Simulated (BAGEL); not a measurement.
# CH5BN2 (SMILES N#C[BH2-][NH3+]): HF/cc-pVDZ (density fitting with qzvpp-jkfit)

Aim: the energy change on altering one bond length of CH5BN2 at HF/cc-pVDZ (density fitting with qzvpp-jkfit), from 2 runs. 

Program for the calculation: BAGEL 1.2.2.

3 further runs of the same task are left out: 2 that didn't finish, 1 set aside as unsound or not needed.

### 1 The molecule

The species is CH5BN2 (9 atoms), meant as a singlet with charge 0. As SMILES, `N#C[BH2-][NH3+]`. Geometry: relaxed at GFN2-xTB.

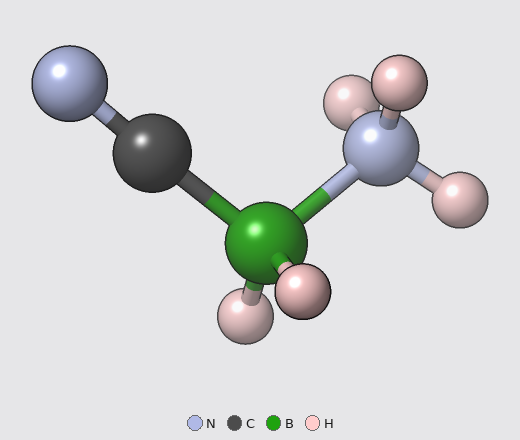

Viewed from a chosen angle; nitrogen light blue, carbon dark grey, boron green, hydrogen pink.

### 2 The energy at HF/cc-pVDZ (density fitting with qzvpp-jkfit)

hf.json reads:

```json
{ "bagel": [

{
  "title": "molecule",
  "basis": "cc-pvdz.json",
  "df_basis": "qzvpp-jkfit",
  "angstrom": true,
  "geometry": [
    { "atom": "N", "xyz": [    2.091020,   -1.138890,   -1.100720 ] },
    { "atom": "C", "xyz": [    1.358000,   -0.360970,   -0.676530 ] },
    { "atom": "B", "xyz": [    0.336910,    0.649520,   -0.093730 ] },
    { "atom": "N", "xyz": [   -0.927070,   -0.289700,    0.408360 ] },
    { "atom": "H", "xyz": [   -0.087930,    1.383130,   -0.929170 ] },
    { "atom": "H", "xyz": [    0.760870,    1.203100,    0.870780 ] },
    { "atom": "H", "xyz": [   -0.589240,   -0.946050,    1.105580 ] },
    { "atom": "H", "xyz": [   -1.291650,   -0.800160,   -0.390120 ] },
    { "atom": "H", "xyz": [   -1.650910,    0.300020,    0.805560 ] }
  ]
},
{
  "title": "hf"
},
{
  "title": "print",
  "file": "orbitals.molden",
  "orbitals": true
}

]}
```

The basis set cc-pVDZ is read from a file made from the Basis Set Exchange's data (not shown).

On the command line:

```bash
$ BAGEL_NUM_THREADS=1 BAGEL hf.json > hf.out
```

The log of the run:

```text
* using 1 threads per process

  ===============================================================
  ===============================================================

  *** Geometry ***

  { "atom" : "N", "xyz" : [      3.951455,     -2.152190,     -2.080059 ] },
  { "atom" : "C", "xyz" : [      2.566248,     -0.682134,     -1.278456 ] },
  { "atom" : "B", "xyz" : [      0.636668,      1.227415,     -0.177124 ] },
  { "atom" : "N", "xyz" : [     -1.751908,     -0.547454,      0.771689 ] },
  { "atom" : "H", "xyz" : [     -0.166164,      2.613737,     -1.755877 ] },
  { "atom" : "H", "xyz" : [      1.437836,      2.273530,      1.645536 ] },
  { "atom" : "H", "xyz" : [     -1.113502,     -1.787775,      2.089243 ] },
  { "atom" : "H", "xyz" : [     -2.440865,     -1.512083,     -0.737220 ] },
  { "atom" : "H", "xyz" : [     -3.119768,      0.566956,      1.522288 ] },

  Number of auxiliary basis functions:      394

  Since a DF basis is specified, we compute 2- and 3-index integrals:
    o Being stored without compression. Storage requirement is 0.021 GB

  Number of basis functions:       81
  Number of electrons      :       30

    * METHOD: MOLECULE                             0.23

  *** RHF ***

  === Nuclear Repulsion ===
    99.7180088559

      * DIIS with orbital gradients will be used.

  === RHF iteration (cc-pvdz.json) ===
      0       -174.18338467          0.01696471           0.04
      1       -174.33706853          0.01134742           0.04
      2       -174.39305468          0.00255453           0.04
      3       -174.39627085          0.00115997           0.04
      4       -174.39689100          0.00017475           0.04
      5       -174.39691446          0.00005273           0.04
      6       -174.39691684          0.00001724           0.04
      7       -174.39691722          0.00000454           0.04
      8       -174.39691725          0.00000285           0.04
      9       -174.39691726          0.00000155           0.04
     10       -174.39691726          0.00000064           0.04
     11       -174.39691726          0.00000021           0.04
     12       -174.39691726          0.00000006           0.04
     13       -174.39691726          0.00000002           0.04
     14       -174.39691726          0.00000001           0.04
    * SCF iteration converged.

    * Permanent dipole moment:
           (    2.659705,     0.192930,    -1.235526) a.u.

    * METHOD: HF                                   0.73

    * METHOD: PRINT                                0.01

  ===============================================================
```

It took 1.2 s on 1 thread of Intel Xeon Platinum 8259CL at 2.50GHz (Skylake/Cascade Lake), shared host; peak memory 0.091 GiB.

### 3 The distorted shape

job.json reads:

```json
{ "bagel": [

{
  "title": "molecule",
  "basis": "cc-pvdz.json",
  "df_basis": "qzvpp-jkfit",
  "angstrom": true,
  "geometry": [
    { "atom": "N", "xyz": [       2.452975,      -1.433779,      -1.299339 ] },
    { "atom": "C", "xyz": [       1.719955,      -0.655859,      -0.875149 ] },
    { "atom": "B", "xyz": [       0.698865,       0.354631,      -0.292349 ] },
    { "atom": "N", "xyz": [      -0.565115,      -0.584589,       0.209741 ] },
    { "atom": "H", "xyz": [       0.274025,       1.088241,      -1.127789 ] },
    { "atom": "H", "xyz": [       1.122825,       0.908211,       0.672161 ] },
    { "atom": "H", "xyz": [      -0.227285,      -1.240939,       0.906961 ] },
    { "atom": "H", "xyz": [      -0.929695,      -1.095049,      -0.588739 ] },
    { "atom": "H", "xyz": [      -1.650910,       0.300020,       0.805560 ] }
  ]
},

{ "title": "hf", "charge": 0 },

{ "title": "print", "file": "orbitals.molden", "orbitals": true }

]}
```

The basis set cc-pVDZ is read from a file made from the Basis Set Exchange's data (not shown).

On the command line:

```bash
$ BAGEL_NUM_THREADS=1 BAGEL job.json > job.out
```

The log of the run:

```text
* using 1 threads per process

  ===============================================================
  ===============================================================

  *** Geometry ***

  { "atom" : "N", "xyz" : [      4.635451,     -2.709450,     -2.455395 ] },
  { "atom" : "C", "xyz" : [      3.250244,     -1.239394,     -1.653792 ] },
  { "atom" : "B", "xyz" : [      1.320663,      0.670155,     -0.552460 ] },
  { "atom" : "N", "xyz" : [     -1.067913,     -1.104713,      0.396353 ] },
  { "atom" : "H", "xyz" : [      0.517832,      2.056477,     -2.131212 ] },
  { "atom" : "H", "xyz" : [      2.121832,      1.716270,      1.270200 ] },
  { "atom" : "H", "xyz" : [     -0.429506,     -2.345035,      1.713908 ] },
  { "atom" : "H", "xyz" : [     -1.756869,     -2.069343,     -1.112555 ] },
  { "atom" : "H", "xyz" : [     -3.119768,      0.566956,      1.522288 ] },

  Number of auxiliary basis functions:      394

  Since a DF basis is specified, we compute 2- and 3-index integrals:
    o Being stored without compression. Storage requirement is 0.021 GB

  Number of basis functions:       81
  Number of electrons      :       30

    * METHOD: MOLECULE                             0.22

  *** RHF ***

  === Nuclear Repulsion ===
    97.9585393782

      * DIIS with orbital gradients will be used.

  === RHF iteration (cc-pvdz.json) ===
      0       -174.06003988          0.01757030           0.04
      1       -174.22651458          0.01215283           0.04
      2       -174.29380624          0.00235385           0.04
      3       -174.29711106          0.00113773           0.04
      4       -174.29776237          0.00030121           0.04
      5       -174.29782426          0.00008089           0.04
      6       -174.29783166          0.00003136           0.04
      7       -174.29783304          0.00000824           0.04
      8       -174.29783313          0.00000512           0.04
      9       -174.29783316          0.00000300           0.04
     10       -174.29783318          0.00000131           0.04
     11       -174.29783318          0.00000044           0.04
     12       -174.29783318          0.00000017           0.04
     13       -174.29783318          0.00000005           0.04
     14       -174.29783318          0.00000002           0.04
     15       -174.29783318          0.00000001           0.04
     16       -174.29783318          0.00000000           0.04
    * SCF iteration converged.

    * Permanent dipole moment:
           (    2.788768,     0.074580,    -1.307528) a.u.

    * METHOD: HF                                   0.88

    * METHOD: PRINT                                0.02

  ===============================================================
```

Wall time 1.4 s (1 thread of Intel Xeon Platinum 8259CL at 2.50GHz (Skylake/Cascade Lake), shared host); peak memory 0.092 GiB.

### 4 Summary of results

Level: HF/cc-pVDZ (density fitting with qzvpp-jkfit).

| quantity | value |
| --- | --- |
| first shape: total energy | -174.39692 Eh |
| first shape: dipole moment | 7.47 D |
| first shape: HOMO energy | -11.16 eV |
| first shape: LUMO energy | 3.17 eV |
| first shape: HOMO–LUMO gap | 14.33 eV |
| distorted shape: total energy | -174.29783 Eh |
| distorted shape: dipole moment | 7.83 D |
| distorted shape: HOMO energy | -11.10 eV |
| distorted shape: LUMO energy | 0.78 eV |
| distorted shape: HOMO–LUMO gap | 11.87 eV |
| energy change with the N4–H9 bond stretched from 1.015 to 1.522 Å | 2.696 eV |

With the N4–H9 bond stretched from 1.015 to 1.522 Å the energy rises by 2.70 eV (62 kcal/mol). The first shape isn't relaxed at this level, so the change isn't measured from a minimum.
